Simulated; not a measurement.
# The potential across Al(111)-c(4x2)-Si, fcc site

A slab of Al(111)-c(4x2)-Si, fcc site between vacuum on both sides (PBE-D3(BJ), 10 × 12 k-points in the plane). The curve is the electrostatic potential energy of an electron, averaged over planes parallel to the surface; zero is the Fermi level.

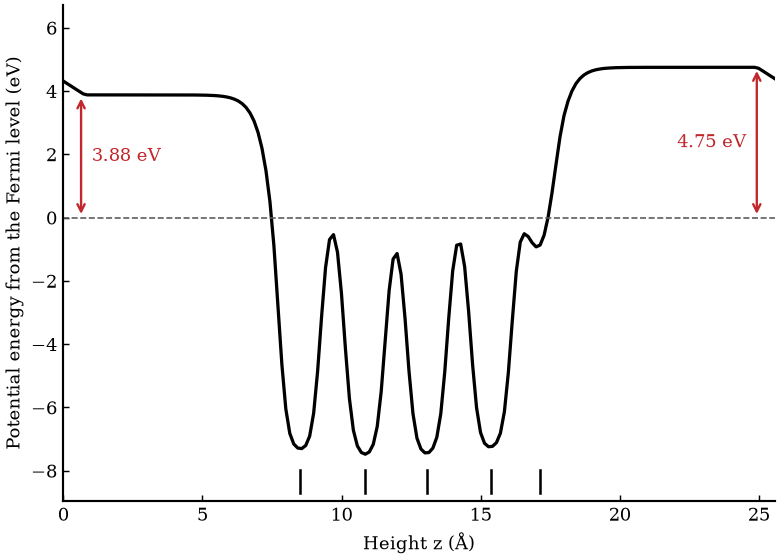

Away from the slab the potential is flat, and its height above the Fermi level is the work function: 4.75 eV on the upper face and 3.88 eV on the lower one. The difference of 0.87 eV is the step that the slab's dipole makes between its two sides. The kink at the cell's edge is the counter-step of the dipole correction. The ticks at the foot mark the five atomic layers, 8.6 Å from the first to the last. Near the atoms the curve depends on how their cores are smoothed; only its flat parts count here. With so few layers the work function can still change by about a tenth of an eV as the slab grows.

Unless a measurement is named, the values are calculated.

Cost of the run (SCF and DOS, PBE-D3(BJ), Al16Si, 17 atoms, k-mesh 10×12×1, cutoff 420 eV): 48 s of wall time on 2 threads of AMD EPYC 9R45 (Zen 5), shared host.
